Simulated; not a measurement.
# Sr2BiC3: a trial structure relaxed

Aim: relax Sr2BiC3 from this start, ScCo3B2 type (P6/mmm, No. 191), and see where it ends.

Program: an electronic-structure code. Level of theory: DFT PBE, scalar-relativistic, plane waves, PAW. These are calculated values, not measurements.

## 1. The starting structure

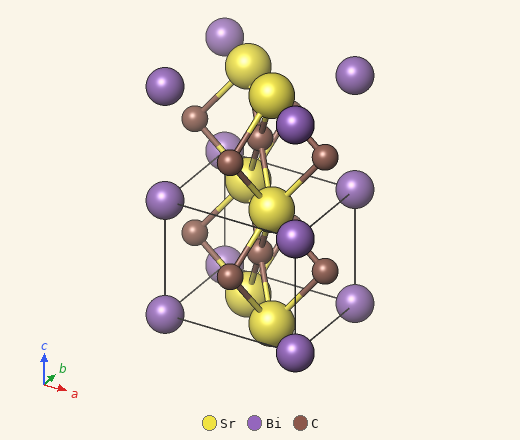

Start, viewed slightly off an axis; strontium yellow, bismuth purple, carbon brown. 1×1×2 cells are drawn. Atoms on the faces are drawn again on the opposite ones.

Coordinates:

```cif
data_structure
_symmetry_space_group_name_H-M 'P6/mmm'
_symmetry_Int_Tables_number 191
_cell_length_a 6.0461
_cell_length_b 6.0461
_cell_length_c 3.6816
_cell_angle_alpha 90.000
_cell_angle_beta 90.000
_cell_angle_gamma 120.000
_cell_volume 116.55
loop_
_atom_site_label
_atom_site_type_symbol
_atom_site_symmetry_multiplicity
_atom_site_Wyckoff_symbol
_atom_site_fract_x
_atom_site_fract_y
_atom_site_fract_z
_atom_site_occupancy
Sr1 Sr 2 c 0.33333 0.66667 0.00000 1
Bi1 Bi 1 a 0.00000 0.00000 0.00000 1
C1 C 3 g 0.50000 0.00000 0.50000 1
```

## 2. Quick check of gap, pressure and forces

input.yaml

```yaml
crystal:
  lattice:
    - [6.0460666255, 0.0, 0.0]
    - [-3.0230333127, 5.2360472906, 0.0]
    - [0.0, 0.0, 3.6815580841]
  atoms:
    - { symbol: Sr, position: [0.3333333333, 0.6666666667, 0.0] }
    - { symbol: Sr, position: [0.6666666667, 0.3333333333, 0.0] }
    - { symbol: Bi, position: [0.0, 0.0, 0.0] }
    - { symbol: C, position: [0.5, 0.0, 0.5] }
    - { symbol: C, position: [0.5, 0.5, 0.5] }
    - { symbol: C, position: [0.0, 0.5, 0.5] }
basis:
  ecutwfc: 420
kpoints:
  mp_grid: { grid: [3, 3, 6] }
hamiltonian:
  xc: pbe
scf:
  occupations: { method: gaussian, width: 0.1 }
  lower_state_search: "off"
output:
  forces: true
  stress: true
  eigenvalues: true
```

Started as:

```sh
$ dft run input.yaml --threads 1 --pin off --max-ram 2560MiB --backend cpu --events-out ev --progress --plain --runs-dir out
```

The program printed, shortened:

```text
[...]
SCF converged after 7 iterations
Free energy (F): -20225.032909 eV
[...]
E sigma→0 (E₀):  -20225.004054 eV
Entropy (-TS):   -0.057710 eV (-9.618 meV/atom)
Fermi energy:    8.520853 eV
[...]
--- Forces (eV/Å), atoms counted from 1 ---
  atom   1  Sr    -0.00000000     0.00000000     0.00000000
  atom   2  Sr     0.00000000    -0.00000000     0.00000000
  atom   3  Bi     0.00000000    -0.00000000     0.00000000
  atom   4  C     -0.00000000     0.00000000     0.00000000
  atom   5  C      0.00000000     0.00000000     0.00000000
  atom   6  C     -0.00000000     0.00000000     0.00000000
[...]
--- Stress (GPa, compression-positive) ---
        5.761733      -0.000000       0.000000
        0.000000       5.761733       0.000000
        0.000000       0.000000      14.783693
  P = ⅓ Tr σ = 8.7691 GPa (87.691 kbar)
--- Band table (eV; the first three rows and the last of 12) ---
[...]
```

It took 3.5 s on 1 thread of Arm Neoverse V2, shared host; peak memory 0.36 GiB.

The probe gives pressure 8.8 GPa, largest force 0.00 eV/Å, gap on this mesh none (metal). With stress or forces this large, a rough relaxation on a coarse mesh goes ahead of the careful one.

## 3. Rough relaxation on the coarse mesh

input.yaml, as its differences from that of step 2:

```diff
@@ -25 +25,6 @@
   eigenvalues: true
+relax:
+  adjacent_minimum: "off"
+  f_tol: 0.04
+  max_steps: 70
+  cell: { stress_tol: 0.4 }
```

Started as:

```sh
$ dft run input.yaml --threads 1 --pin off --max-ram 2560MiB --backend cpu --events-out ev --progress --plain --runs-dir out
```

The program printed:

```text
Warning: RAYON_NUM_THREADS=1 ignored (pool sized by the plan → 1); use --threads N
Engine: dft, aarch64-unknown-linux-gnu
Pseudopotentials: kind: paw
Pseudopotential: Sr, paw, valence charge 10, recommended cutoff 420 eV (normal), Sr.paw
Pseudopotential: Bi, paw, valence charge 15, recommended cutoff 420 eV (normal), Bi.paw
Pseudopotential: C, paw, valence charge 4, recommended cutoff 420 eV (normal), C.paw
Functional definition: PBE
  parameter kappa = 0.804
  parameter beta = 0.06672455060314922
  exchange = pbe_x(kappa = kappa, mu = beta*pi^2/3)
  correlation = pbe_c(beta = beta)
Crystal: 6 atoms, lattice volume = 116.549 Å³
Basis set: ecut = 420 eV, 2275 PW (Γ), exchange–correlation on 90×90×50 points (8 copies of the dense FFT grid, shifted against one another)
Bands: 30, of which v1, the nominal top of the filled ones, is band 24 counted from 1 (23 counted from 0)
Symmetry: 24 space group operations
Space group: P6/mmm (ITA 191), of the structure as read, at distance tolerance 4.9e-5 Å
k-points: 12 of 54
Non-local potential: Sr, projectors of the file, l = 0: 3, l = 1: 2, l = 2: 2
Non-local potential: Bi, projectors of the file, l = 0: 2, l = 1: 2, l = 2: 2, l = 3: 2
Non-local potential: C, projectors of the file, l = 0: 2, l = 1: 2, l = 2: 1
PAW form: soft (Blöchl's): semilocal exchange-correlation on the pseudo side does not see the compensation charge
PAW one-centre angular grid: Sr, 110 points (default); XC on 64 Gauss nodes
PAW one-centre angular grid: Bi, 590 points (default); XC on 64 Gauss nodes
PAW one-centre angular grid: C, 110 points (default); XC on 64 Gauss nodes
Initial density: superposition of atomic densities (neutral atoms: chi_scale 0, normalization atom), corrected by the library's trained network
Initial wavefunctions: pseudopotential atomic-orbital guess
Functional: x = pbe(κ = 0.804, μ = 0.2195149727645171), c = pbe(β = 0.06672455060314922)
SCF iter   1: F=—  HF=-20225.044453 eV  |F-HF|=—  |Δ(HF+E_count)|=         —  Δρ=6.98e-3  dr2=9.00e-2  ethr=1.77e-3  ⟨swp⟩=10.5  Hψ=1985  notcnv=0
preconditioner: auto → Kerker (q_TF=auto, 2.345 Å⁻¹)  [metal: Δε(μ)=0.016 eV  Ē_g=9.858 eV  σ=0.100 eV  W_gap=0.09  n_scr=26 (ndim 8)  ℏωp=19.8 eV  f_vac=0.000  D(μ)=10.74/eV (n_scr^D=136)]
SCF iter   2: F=—  HF=-20225.037414 eV  |F-HF|=—  |Δ(HF+E_count)|=   7.04e-3  Δρ=3.75e-3  dr2=3.02e-2  ethr=1.91e-4  ⟨swp⟩=1.0  Hψ=456  notcnv=0
SCF iter   3: F=—  HF=-20225.032979 eV  |F-HF|=—  |Δ(HF+E_count)|=   4.43e-3  Δρ=6.31e-4  dr2=5.37e-4  ethr=6.42e-5  ⟨swp⟩=2.2  Hψ=450  notcnv=0
SCF iter   4: F=—  HF=-20225.032977 eV  |F-HF|=—  |Δ(HF+E_count)|=   2.42e-6  Δρ=1.80e-4  dr2=4.58e-5  ethr=1.14e-6  ⟨swp⟩=2.6  Hψ=593  notcnv=0
SCF iter   5: F=—  HF=-20225.032909 eV  |F-HF|=—  |Δ(HF+E_count)|=   6.84e-5  Δρ=4.18e-5  dr2=3.45e-6  ethr=9.75e-8  ⟨swp⟩=2.2  Hψ=496  notcnv=0
SCF iter   6: F=—  HF=-20225.032909 eV  |F-HF|=—  |Δ(HF+E_count)|=   4.29e-7  Δρ=1.20e-5  dr2=3.01e-7  ethr=7.34e-9  ⟨swp⟩=2.8  Hψ=624  notcnv=0
SCF iter   7: F=-20225.032909 eV  HF=-20225.032909 eV  |F-HF|=3.23e-9  |Δ(HF+E_count)|=   3.38e-8  Δρ=3.02e-6  dr2=1.19e-8  ethr=2.13e-10  ⟨swp⟩=9.0  Hψ=1749  notcnv=0
SCF 1 converged in 7 iterations: F = -20225.032909 eV  dr2 = 1.19e-8
relax step   1: F+E_penalty+E_count = -20225.03290900 eV  Δ(F+E_penalty+E_count) = +0.000e0 eV  max|allowed force component| = 1.018e-16 eV/Å  Δτ_max = 0.0000 Å  P = +8.769 GPa  Ω = 116.549 Å³  (7 SCF iters, dr2 threshold 1.00e-7 eV, accepted)
Crystal: 6 atoms, lattice volume = 126.395 Å³
Basis set: ecut = 420 eV, 2467 PW (Γ), exchange–correlation on 90×90×50 points (8 copies of the dense FFT grid, shifted against one another)
Initial density: handed on by an earlier stage of this run
Initial wavefunctions: those handed on with the density
iter 1 solved again at ethr=1.93e-3 eV; its pass at ethr=3.10e-3 eV (dr2=9.07e-1 eV) is discarded
SCF iter   1: F=—  HF=-20225.606035 eV  |F-HF|=—  |Δ(HF+E_count)|=         —  Δρ=1.35e-2  dr2=9.23e-1  ethr=1.93e-3  ⟨swp⟩=1.0  Hψ=2115  notcnv=0
preconditioner: auto → Kerker (q_TF=auto, 2.314 Å⁻¹)  [metal: Δε(μ)=0.012 eV  Ē_g=9.685 eV  σ=0.100 eV  W_gap=0.07  n_scr=26 (ndim 8)  ℏωp=19.0 eV  f_vac=0.000  D(μ)=13.71/eV (n_scr^D=178)]
SCF iter   2: F=—  HF=-20225.516732 eV  |F-HF|=—  |Δ(HF+E_count)|=   8.93e-2  Δρ=6.91e-3  dr2=2.69e-1  ethr=1.93e-3  ⟨swp⟩=1.0  Hψ=360  notcnv=0
SCF iter   3: F=—  HF=-20225.476487 eV  |F-HF|=—  |Δ(HF+E_count)|=   4.02e-2  Δρ=1.26e-3  dr2=4.30e-3  ethr=5.72e-4  ⟨swp⟩=2.4  Hψ=398  notcnv=0
SCF iter   4: F=—  HF=-20225.476028 eV  |F-HF|=—  |Δ(HF+E_count)|=   4.58e-4  Δρ=4.11e-4  dr2=3.49e-4  ethr=9.16e-6  ⟨swp⟩=2.0  Hψ=530  notcnv=0
SCF iter   5: F=—  HF=-20225.476101 eV  |F-HF|=—  |Δ(HF+E_count)|=   7.31e-5  Δρ=1.07e-4  dr2=2.70e-5  ethr=7.43e-7  ⟨swp⟩=2.0  Hψ=480  notcnv=0
SCF iter   6: F=—  HF=-20225.476103 eV  |F-HF|=—  |Δ(HF+E_count)|=   1.36e-6  Δρ=2.95e-5  dr2=1.80e-6  ethr=5.74e-8  ⟨swp⟩=2.3  Hψ=502  notcnv=0
SCF iter   7: F=-20225.476103 eV  HF=-20225.476103 eV  |F-HF|=1.07e-7  |Δ(HF+E_count)|=   2.37e-8  Δρ=9.66e-6  dr2=2.14e-7  ethr=1.28e-9  ⟨swp⟩=9.2  Hψ=1795  notcnv=0
SCF 2 converged in 7 iterations: F = -20225.476103 eV  dr2 = 2.14e-7
relax step   2: F+E_penalty+E_count = -20225.47610264 eV  Δ(F+E_penalty+E_count) = -4.432e-1 eV  max|allowed force component| = 1.850e-17 eV/Å  Δτ_max = 0.0000 Å  P = +2.729 GPa  Ω = 126.395 Å³  energy of the carried Pulay correction = -8.241e-3 eV  (7 SCF iters, dr2 threshold 6.00e-7 eV, accepted)
Crystal: 6 atoms, lattice volume = 129.927 Å³
Basis set: ecut = 420 eV, 2539 PW (Γ), exchange–correlation on 90×90×50 points (8 copies of the dense FFT grid, shifted against one another)
iter 1 solved again at ethr=4.95e-4 eV; its pass at ethr=3.10e-3 eV (dr2=2.32e-1 eV) is discarded
SCF iter   1: F=—  HF=-20225.672276 eV  |F-HF|=—  |Δ(HF+E_count)|=         —  Δρ=8.40e-3  dr2=2.36e-1  ethr=4.95e-4  ⟨swp⟩=1.0  Hψ=2126  notcnv=0
preconditioner: auto → Kerker (q_TF=auto, 2.303 Å⁻¹)  [metal: Δε(μ)=0.023 eV  Ē_g=9.769 eV  σ=0.100 eV  W_gap=0.13  n_scr=26 (ndim 8)  ℏωp=18.7 eV  f_vac=0.000  D(μ)=11.59/eV (n_scr^D=148)]
SCF iter   2: F=—  HF=-20225.649612 eV  |F-HF|=—  |Δ(HF+E_count)|=   2.27e-2  Δρ=4.65e-3  dr2=7.73e-2  ethr=4.95e-4  ⟨swp⟩=1.0  Hψ=360  notcnv=0
SCF iter   3: F=—  HF=-20225.637143 eV  |F-HF|=—  |Δ(HF+E_count)|=   1.25e-2  Δρ=6.56e-4  dr2=7.68e-4  ethr=1.65e-4  ⟨swp⟩=1.1  Hψ=362  notcnv=0
SCF iter   4: F=—  HF=-20225.637238 eV  |F-HF|=—  |Δ(HF+E_count)|=   9.47e-5  Δρ=1.88e-4  dr2=5.92e-5  ethr=1.63e-6  ⟨swp⟩=2.2  Hψ=548  notcnv=0
SCF iter   5: F=—  HF=-20225.637421 eV  |F-HF|=—  |Δ(HF+E_count)|=   1.83e-4  Δρ=4.36e-5  dr2=4.24e-6  ethr=1.26e-7  ⟨swp⟩=2.3  Hψ=558  notcnv=0
SCF iter   6: F=-20225.637422 eV  HF=-20225.637422 eV  |F-HF|=6.36e-8  |Δ(HF+E_count)|=   6.44e-7  Δρ=1.07e-5  dr2=2.45e-7  ethr=1.28e-9  ⟨swp⟩=8.4  Hψ=1852  notcnv=0
SCF 3 converged in 6 iterations: F = -20225.637422 eV  dr2 = 2.45e-7
relax step   3: F+E_penalty+E_count = -20225.63742156 eV  Δ(F+E_penalty+E_count) = -1.613e-1 eV  max|allowed force component| = 1.095e-16 eV/Å  Δτ_max = 0.0000 Å  P = +0.317 GPa  Ω = 129.927 Å³  energy of the carried Pulay correction = -1.193e-2 eV  (6 SCF iters, dr2 threshold 6.00e-7 eV, accepted)
[... 11 lines left out ...]
relax step   4: F+E_penalty+E_count = -20225.73148248 eV  Δ(F+E_penalty+E_count) = -9.406e-2 eV  max|allowed force component| = 2.220e-16 eV/Å  Δτ_max = 0.0000 Å  P = -0.794 GPa  Ω = 129.069 Å³  energy of the carried Pulay correction = -1.272e-2 eV  (6 SCF iters, dr2 threshold 6.00e-7 eV, accepted)
[... 12 lines left out ...]
relax step   5: F+E_penalty+E_count = -20225.73750731 eV  Δ(F+E_penalty+E_count) = -6.025e-3 eV  max|allowed force component| = 1.187e-16 eV/Å  Δτ_max = 0.0000 Å  P = -0.380 GPa  Ω = 127.352 Å³  energy of the carried Pulay correction = -1.169e-2 eV  (6 SCF iters, dr2 threshold 6.00e-7 eV, accepted)
[... 12 lines left out ...]
relax step   6: F+E_penalty+E_count = -20225.73951734 eV  Δ(F+E_penalty+E_count) = -2.010e-3 eV  max|allowed force component| = 2.190e-16 eV/Å  Δτ_max = 0.0000 Å  P = +0.126 GPa  Ω = 126.475 Å³  energy of the carried Pulay correction = -1.090e-2 eV  (6 SCF iters, dr2 threshold 6.00e-7 eV, accepted)
[... 11 lines left out ...]
relax step   7: F+E_penalty+E_count = -20225.78353248 eV  Δ(F+E_penalty+E_count) = -4.402e-2 eV  max|allowed force component| = 2.282e-16 eV/Å  Δτ_max = 0.0000 Å  P = +0.476 GPa  Ω = 126.475 Å³  stress off target by 1.15e0 GPa  SCF on the basis re-selected at this cell (its energy is not comparable with the rows above)  (6 SCF iters)
[... 12 lines left out ...]
relax step   8: F+E_penalty+E_count = -20225.78625173 eV  Δ(F+E_penalty+E_count) = -2.719e-3 eV  max|allowed force component| = 8.172e-17 eV/Å  Δτ_max = 0.0000 Å  P = +0.043 GPa  Ω = 127.126 Å³  energy of the carried Pulay correction = -6.455e-4 eV  (6 SCF iters, dr2 threshold 6.00e-7 eV, accepted)
iter 1 solved again at ethr=1.83e-7 eV; its pass at ethr=3.10e-3 eV (dr2=8.62e-5 eV) is discarded
SCF iter   1: F=—  HF=-20225.786898 eV  |F-HF|=—  |Δ(HF+E_count)|=         —  Δρ=4.48e-5  dr2=1.68e-7  ethr=1.83e-7  ⟨swp⟩=3.8  Hψ=3112  notcnv=0
preconditioner: auto → Kerker (q_TF=auto, 2.311 Å⁻¹)  [metal: Δε(μ)=0.044 eV  Ē_g=10.003 eV  σ=0.100 eV  W_gap=0.24  n_scr=26 (ndim 8)  ℏωp=18.9 eV  f_vac=0.000  D(μ)=4.67/eV (n_scr^D=32)]
SCF iter   2: F=—  HF=-20225.786892 eV  |F-HF|=—  |Δ(HF+E_count)|=   6.35e-6  Δρ=2.30e-5  dr2=5.26e-8  ethr=3.58e-10  ⟨swp⟩=2.8  Hψ=702  notcnv=0
SCF iter   3: F=—  HF=-20225.786898 eV  |F-HF|=—  |Δ(HF+E_count)|=   6.09e-6  Δρ=1.54e-6  dr2=5.05e-9  ethr=1.12e-10  ⟨swp⟩=2.0  Hψ=491  notcnv=0
iter 4 did not close the SCF: its close was put off for the readings that it lacked (scf_convergence_deferred on its scf_iter line)
SCF iter   4: F=-20225.786898 eV  HF=-20225.786898 eV  |F-HF|=2.40e-9  |Δ(HF+E_count)|=  3.09e-10  Δρ=7.44e-7  dr2=1.22e-9  ethr=1.07e-11  ⟨swp⟩=2.1  Hψ=434  notcnv=0
iter 5 did not close the SCF: its close was put off for the readings that it lacked (scf_convergence_deferred on its scf_iter line)
SCF iter   5: F=-20225.786898 eV  HF=-20225.786898 eV  |F-HF|=7.28e-12  |Δ(HF+E_count)|=   2.66e-9  Δρ=1.39e-7  dr2=2.88e-11  ethr=2.61e-12  ⟨swp⟩=2.0  Hψ=578  notcnv=0
SCF iter   6: F=-20225.786898 eV  HF=-20225.786898 eV  |F-HF|=7.28e-12  |Δ(HF+E_count)|=  1.82e-11  Δρ=3.24e-8  dr2=1.03e-12  ethr=1.00e-12  ⟨swp⟩=2.3  Hψ=1040  notcnv=0
SCF 9 converged in 6 iterations: F = -20225.786898 eV  dr2 = 1.03e-12
relax step   9: F+E_penalty+E_count = -20225.78689823 eV  Δ(F+E_penalty+E_count) = -6.465e-4 eV  max|allowed force component| = 9.098e-17 eV/Å  Δτ_max = 0.0000 Å  P = +0.044 GPa  Ω = 127.126 Å³  stress off target by 9.81e-2 GPa  SCF on the basis re-selected at this cell (its energy is not comparable with the rows above)  (6 SCF iters)
basis re-selected at this cell: Δ(F+E_penalty+E_count) = -6.465e-4 eV, ΔP = +0.001 GPa vs the last step (what re-selecting the basis moved, of the pressure what is left beyond the Pulay correction that the steps carried, after the strain that the cell walked since its last selection, with what the two solves' SCF thresholds leave and, on support functions, any second-order correction that the steps lacked; it is no measure of the basis error at this ecutwfc). This SCF's stress stands 9.81e-2 GPa from its target on what of the cell is left free (relax.cell.stress_tol is 4.00e-1 GPa) and its largest allowed force component is 9.10e-17 eV/Å (relax.f_tol is 4.00e-2 eV/Å): within both
SCF converged after 6 iterations
Free energy (F): -20225.786898 eV
Harris-Foulkes:  -20225.786898 eV  (|F-HF|=7.28e-12)
Internal energy: -20225.763550 eV  (E = F + TS)
E sigma→0 (E₀):  -20225.775224 eV
Entropy (-TS):   -0.023348 eV (-3.891 meV/atom)
Fermi energy:    7.639297 eV
--- Per-component energies (eV) ---
  E_band       = -272.263839
  E_kinetic    = 1029.121591
  E_local      = -2992.179508  (includes V_loc(G=0)·N_el)
  E_nonlocal   = 1048.379662
  E_hartree    = 829.489040
  E_xc         = -633.635498
  E_vxc        = -635.543650  (∫ρ·V_xc dr)
  E_paw        = -16345.230780  (= ΣΔE_a)
  E_vpaw       = -381.019616  (= ΣTr[D̂ρ^β])
  E_aug_tail   = -0.000409  (compensation charges beyond the density's cutoff)
  E_ewald      = -3161.707647
  E_smearing   = -0.023348  (= −TS)
  E_closure    = 0.000000  (closes the sum)
  Σ components = -20225.786898   (vs F -20225.786898, Δ=0.00e0)
--- Forces (eV/Å), atoms counted from 1 ---
  atom   1  Sr    -0.00000000     0.00000000     0.00000000
  atom   2  Sr     0.00000000    -0.00000000     0.00000000
  atom   3  Bi     0.00000000     0.00000000     0.00000000
  atom   4  C      0.00000000     0.00000000     0.00000000
  atom   5  C      0.00000000     0.00000000     0.00000000
  atom   6  C      0.00000000    -0.00000000     0.00000000
  max |Σ_I F_I| component: 9.25e-18 eV/Å
--- Stress (GPa, compression-positive) ---
        0.016464       0.000000       0.000000
        0.000000       0.016464       0.000000
        0.000000       0.000000       0.098094
  P = ⅓ Tr σ = 0.0437 GPa (0.437 kbar)
--- Band table (eV; the first three rows and the last of 12) ---
  k-point 0: bands = ["-25.7761", "-25.6414", "-15.0559", "-14.9861", "-14.9861", "-14.9212", "-14.9212", "-8.3537", "-8.3537", "-7.8355", "-7.7179", "-7.7179", "-7.5813", "-3.2371", "-1.3215", "0.2468", "0.2468", "4.7368", "5.0883", "5.0883", "6.9173", "6.9173", "7.2356", "8.7160", "8.7160", "9.6398", "10.0263", "10.4104", "10.4104", "10.8950"]
  k-point 1: bands = ["-25.7737", "-25.6394", "-15.0518", "-14.9873", "-14.9873", "-14.9210", "-14.9210", "-8.3360", "-8.3360", "-7.9513", "-7.7111", "-7.7111", "-7.6379", "-3.0626", "-1.1919", "0.1140", "0.1140", "5.0509", "5.2376", "5.2376", "6.8054", "7.1127", "7.1127", "8.2440", "8.2440", "9.0796", "9.6699", "10.2420", "10.2420", "11.3222"]
  k-point 2: bands = ["-25.7690", "-25.6355", "-15.0435", "-14.9895", "-14.9895", "-14.9207", "-14.9207", "-8.3001", "-8.3001", "-8.1623", "-7.7478", "-7.6975", "-7.6975", "-2.7153", "-0.9406", "-0.1350", "-0.1350", "5.6568", "5.6568", "5.7517", "6.2626", "7.3546", "7.3546", "7.4887", "7.4887", "7.6460", "9.7319", "9.9205", "9.9205", "12.0904"]
  k-point 11: bands = ["-25.7005", "-25.7005", "-15.0420", "-14.9910", "-14.9910", "-14.9168", "-14.9168", "-8.4317", "-8.0335", "-8.0335", "-8.0010", "-8.0010", "-7.5802", "-2.3102", "-0.5380", "-0.5380", "-0.3895", "5.3028", "5.7363", "5.7363", "6.8541", "6.8541", "7.6020", "8.3792", "8.3792", "8.6266", "8.6781", "8.6781", "9.4208", "12.3804"]
--- Relaxed structure (7 steps of the walk, 7 accepted, 2 SCFs on fresh bases) ---
  F+E_penalty+E_count = -20225.78689823 eV   max|allowed force component| = 9.098e-17 eV/Å   (the final SCF, on the basis selected at the relaxed cell)
  cell:  # Å, volume = 127.1257 Å³
    - [5.883560024518952, -2.809133207330069e-11, 0.0]
    - [-2.941780012235148, 5.095312445938053, 0.0]
    - [0.0, 0.0, 4.240552776648903]
  atoms:
    - { symbol: Sr, position: [0.33333333333333326, 0.6666666666666667, 0.0] }
    - { symbol: Sr, position: [0.6666666666666669, 0.33333333333333337, 0.0] }
    - { symbol: Bi, position: [2.6066208471042666e-35, 3.9081017651921203e-35, 0.0] }
    - { symbol: C, position: [0.5, -4.0389678347315804e-28, 0.5] }
    - { symbol: C, position: [0.5, 0.5, 0.5] }
    - { symbol: C, position: [-5.551115123125783e-17, 0.5, 0.5] }
```

Wall time 30 s (1 thread of Arm Neoverse V2, shared host); peak memory 0.38 GiB.

The steps of the relaxation:

```csv
step,energy from step 1 (eV/cell),largest force component (eV/Å),pressure (GPa),volume (Å³)
1,0.0000,0.0000,8.77,116.55
2,-0.4432,0.0000,2.73,126.39
3,-0.6045,0.0000,0.32,129.93
4,-0.6986,0.0000,-0.79,129.07
5,-0.7046,0.0000,-0.38,127.35
6,-0.7066,0.0000,0.13,126.47
7,-0.7506,0.0000,0.48,126.47
8,-0.7533,0.0000,0.04,127.13
9,-0.7540,0.0000,0.04,127.13
```

Step 1 is the start. Steps 7, 9 each repeat the geometry before them on a plane-wave basis chosen anew, so the energy can jump there without any move.

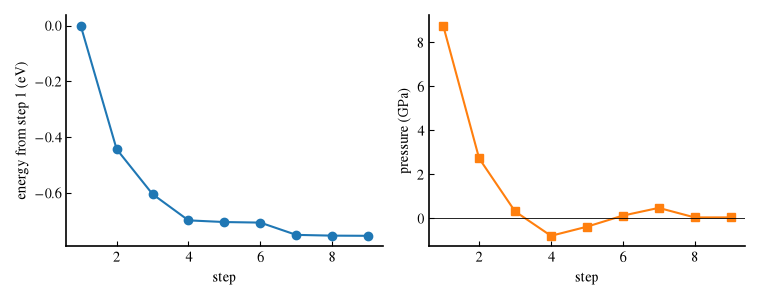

Energy and pressure along the relaxation.

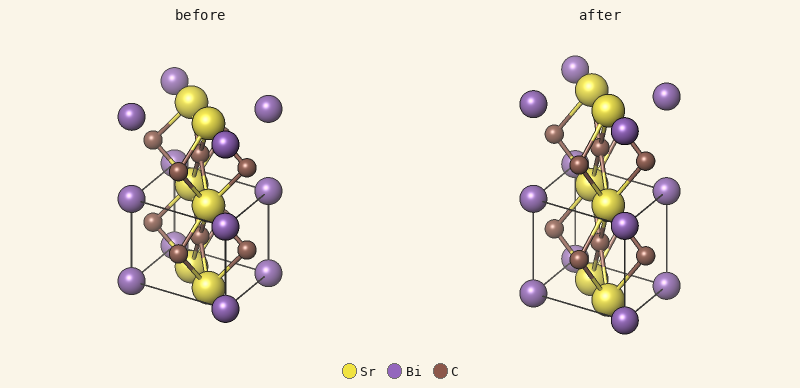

The structure before (left) and after (right) the relaxation, drawn at the same scale.

|  | before | after | change |
| --- | --- | --- | --- |
| a (Å) | 6.046 | 5.884 | -2.7 % |
| b (Å) | 6.046 | 5.884 | -2.7 % |
| c (Å) | 3.682 | 4.241 | +15.2 % |
| volume (Å³/atom) | 19.42 | 21.19 | +9.1 % |
| shortest distance (Å) | 2.537 | 2.717 | +7.1 % |
| space group (0.01 Å) | P6/mmm | P6/mmm | same |

The run keeps the 24 symmetry operations of the start, so it could not have lowered the symmetry.

(Part 1 of 2 ends here.)
